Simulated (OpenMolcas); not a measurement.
**One shape, several levels: P4 (SMILES P12P3P1P23)**

We compute a comparison of 6 runs (HF/STO-3G, B3LYP/6-31G*, BLYP/def2-SVPD, PBE0/def2-SVPD, CCSD(T)/def2-SVPD) of P4. 

The results are computed with OpenMolcas 26.06.

1 further run of the same task is left out (set aside as unsound or not needed).

## Step 1: The molecule

The species is P4 (4 atoms), meant as a singlet with charge 0. SMILES: `P12P3P1P23`. The coordinates come from a PBE0-D4/def2-TZVP relaxation.

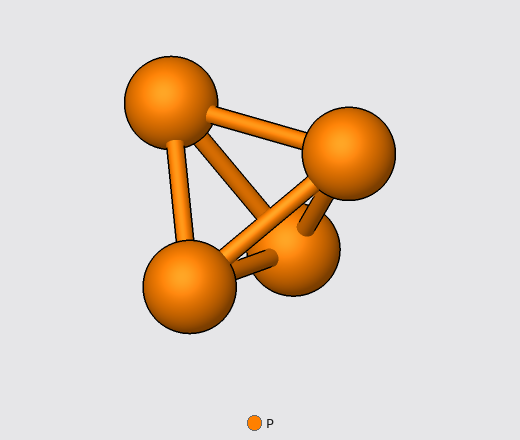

The structure, seen from a chosen angle (phosphorus orange).

## Step 2: Energy and gradient at HF/STO-3G (run 1)

File geom.xyz:

```xyz
4

P     -0.724800    -0.100000     1.119400
P      1.294900     0.109800     0.315700
P     -0.185000    -1.091700    -0.749800
P     -0.385100     1.081900    -0.685200
```

File job.inp:

```
&GATEWAY
BasLib=$CurrDir
Coord=geom.xyz
Basis=STO-3G
Group=NoSym
&SEWARD
&SCF
Thresholds=1e-10 1e-07 1e-07 1e-05
PrOrbitals=1 1
&ALASKA
```

The basis set STO-3G is read from a file made from the Basis Set Exchange's data (not shown).

The run is started by

```bash
$ export MOLCAS_MEM=1860
$ pymolcas job.inp > job.log
```

The program printed:

```text
--- Start Module: gateway ---
[...]
--- Stop Module: gateway /rc=_RC_ALL_IS_WELL_ ---
[...]
      Basis functions           36
[...]
--- Start Module: scf ---
[...]
       Convergence after   8 Iterations
[...]
::    Total SCF energy                              -1347.6496089643
[...]
      Total spin, S                                     0.0000000000
[...]
      Total electronic charge=   60.000000
      Total            charge=   -0.000000
[...]
      Dipole Moment (debye):
      Origin of the operator (angstrom)=   -0.0000    0.0000    0.0000
                   X= -3.8229E-06               Y= -1.9029E-06               Z= -1.7640E-06           Total=  4.6203E-06
      Quadrupole Moment (debye*angstrom):
[...]
--- Stop Module: scf /rc=_RC_ALL_IS_WELL_ ---
--- Start Module: alaska ---
[...]
 *              Molecular gradients               *
 **************************************************
  Irreducible representation: a
 ------------------------------------------------------------------------------------------
                              X                       Y                       Z
 ------------------------------------------------------------------------------------------
  P1               -1.49261212156730E-02   -2.06309883988354E-03    2.30192192156977E-02
  P2                2.66836693232406E-02    2.25358506135587E-03    6.50176372983857E-03
  P3               -3.81604751476061E-03   -2.24403239711215E-02   -1.54163461287808E-02
  P4               -7.94150059282650E-03    2.22498377496763E-02   -1.41046368167359E-02
 ------------------------------------------------------------------------------------------
--- Stop Module: alaska /rc=_RC_ALL_IS_WELL_ ---
[...]
```

It took 2 s on 1 thread of Arm Neoverse V2, shared host; peak memory 0.37 GiB.

## Step 3: Energy and gradient at B3LYP/6-31G(d) (spherical functions) (run 2)

File coord.xyz:

```xyz
4

P     -0.724800    -0.100000     1.119400
P      1.294900     0.109800     0.315700
P     -0.185000    -1.091700    -0.749800
P     -0.385100     1.081900    -0.685200
```

File job.inp:

```
&GATEWAY
  BasLib=$CurrDir
  Coord=coord.xyz
  Basis=6-31Gs
  Group=NoSym

&SEWARD
  GridInput
  Grid=UltraFine
  End of Grid

&SCF
  KSDFT=B3LYP
  Thresholds=1e-10 1e-07 1e-07 1e-05
  PrOrbitals=1 1

&ALASKA
```

The basis set 6-31G* is read from a file made from the Basis Set Exchange's data (not shown).

The run is started by

```bash
$ export MOLCAS_MEM=1860
$ pymolcas job.inp > job.log
```

The program printed:

```text
--- Start Module: gateway ---
[...]
--- Stop Module: gateway /rc=_RC_ALL_IS_WELL_ ---
[...]
      Basis functions           72
[...]
--- Start Module: scf ---
[...]
       Convergence after  10 Iterations
[...]
::    Total KS-DFT energy                           -1365.4299822983
[...]
      Total spin, S                                     0.0000000000
[...]
      Total electronic charge=   60.000000
      Total            charge=   -0.000000
[...]
      Dipole Moment (debye):
      Origin of the operator (angstrom)=   -0.0000    0.0000    0.0000
                   X= -5.7664E-05               Y= -2.7581E-05               Z= -2.6608E-05           Total=  6.9238E-05
      Quadrupole Moment (debye*angstrom):
[...]
--- Stop Module: scf /rc=_RC_ALL_IS_WELL_ ---
[...]
--- Start Module: alaska ---
[...]
 *              Molecular gradients               *
 **************************************************
  Irreducible representation: a
 ------------------------------------------------------------------------------------------
                              X                       Y                       Z
 ------------------------------------------------------------------------------------------
  P1                9.66472847055400E-03    1.33280703210303E-03   -1.49485452739917E-02
  P2               -1.72561039606549E-02   -1.47041357541600E-03   -4.21037773374344E-03
  P3                2.46469744247779E-03    1.45846209543841E-02    1.00144661410475E-02
  P4                5.12667804776790E-03   -1.44470144111004E-02    9.14445686658638E-03
 ------------------------------------------------------------------------------------------
--- Stop Module: alaska /rc=_RC_ALL_IS_WELL_ ---
[...]
```

It took 15 s on 1 thread of Arm Neoverse V2, shared host; peak memory 0.42 GiB.

Runs 3 to 5 aren't shown in full; the table further down has their settings and results.

## Step 4: A single-point energy at CCSD(T)/def2-SVPD (Cholesky decomposition) (run 6)

File mol.inp:

```
* P4 CCSD(T)

&GATEWAY
 BasLib = $CurrDir
 BasisSet
 P.def2-SVPD....
 P1 -0.724800 -0.100000 1.119400 angstrom
 P2 1.294900 0.109800 0.315700 angstrom
 P3 -0.185000 -1.091700 -0.749800 angstrom
 P4 -0.385100 1.081900 -0.685200 angstrom
 End of Basis

&SEWARD
 High

&SCF
 Thresholds = 1e-10 1e-07 1e-07 1e-05
 PrOrbitals = 1 1

&CHCC
 Frozen = 20
 Threshold = 1e-08
 MaxIterations = 80

&CHT3
 Frozen = 20
```

The basis set def2-SVPD is read from a file made from the Basis Set Exchange's data (not shown).

The run is started by

```bash
$ export MOLCAS_MEM=1860
$ pymolcas mol.inp > mol.log
```

The program printed:

```text
--- Start Module: gateway ---
[...]
--- Stop Module: gateway /rc=_RC_ALL_IS_WELL_ ---
[...]
      Basis functions           96
[...]
       Convergence after  12 Iterations
[...]
::    Total SCF energy                              -1362.5584755305
[...]
      Total spin, S                                     0.0000000000
[...]
      Total electronic charge=   60.000000
      Total            charge=   -0.000000
[...]
      Dipole Moment (debye):
      Origin of the operator (angstrom)=   -0.0000    0.0000    0.0000
                   X= -3.5760E-05               Y= -1.7884E-05               Z= -1.6498E-05           Total=  4.3253E-05
      Quadrupole Moment (debye*angstrom):
[...]
--- Start Module: chcc ---
[...]
--- Stop Module: chcc /rc=_RC_ALL_IS_WELL_ ---
[...]
--- Start Module: cht3 ---
[...]
--- Stop Module: cht3 /rc=_RC_ALL_IS_WELL_ ---
[...]
```

Run time: 86 s. Hardware: 1 thread of Arm Neoverse V2, shared host; peak memory 0.093 GiB.

## Step 5: All runs side by side

| run | level | integration grid | Cartesian functions | energy (Eh) | dipole moment (D) of the reference | HOMO energy (eV) | LUMO energy (eV) | wall time |
| --- | --- | --- | --- | --- | --- | --- | --- | --- |
| 1 | HF/STO-3G | – | no | -1347.649609 | 0.00 | -6.13 | 7.96 | 2 s |
| 2 | B3LYP/6-31G* (spherical functions) | UltraFine | no | -1365.429982 | 0.00 | -7.46 | -0.87 | 15 s |
| 3 | B3LYP/6-31G* (Cartesian functions) | UltraFine | yes | -1365.440441 | 0.00 | -7.46 | -0.87 | 16 s |
| 4 | BLYP/def2-SVPD | UltraFine | no | -1365.035133 | 0.00 | -6.42 | -1.31 | 20 s |
| 5 | PBE0/def2-SVPD | UltraFine | no | -1364.539354 | 0.00 | -7.69 | -0.69 | 20 s |
| 6 | CCSD(T)/def2-SVPD (Cholesky decomposition) | – | no | -1363.091719 | 0.00 | -9.76 | 2.41 | 86 s |

## Step 6: What came out

| quantity | value |
| --- | --- |
| run 6: total energy | -1363.09172 Eh |
| run 6: dipole moment (mean-field density) | 0.00 D |
| run 6: HOMO energy (Hartree–Fock orbitals) | -9.76 eV |
| run 6: LUMO energy (Hartree–Fock orbitals) | 2.41 eV |
| run 6: HOMO–LUMO gap (Hartree–Fock orbitals) | 12.17 eV |
| run 6: correlation energy (20 core orbitals frozen) | -533.2 mEh |
| run 6: (T) correction | -32.66 mEh |

Over runs 1, 2, 3, 4, 5 the HOMO–LUMO gap runs from 5.11 eV (BLYP/def2-SVPD) to 14.09 eV (HF/STO-3G). The two ends differ in method and basis. Totals of different functionals can't be ranked against each other. In run 1 the basis is minimal, so the values are rough. All runs together took 2.7 min, the longest 86 s.
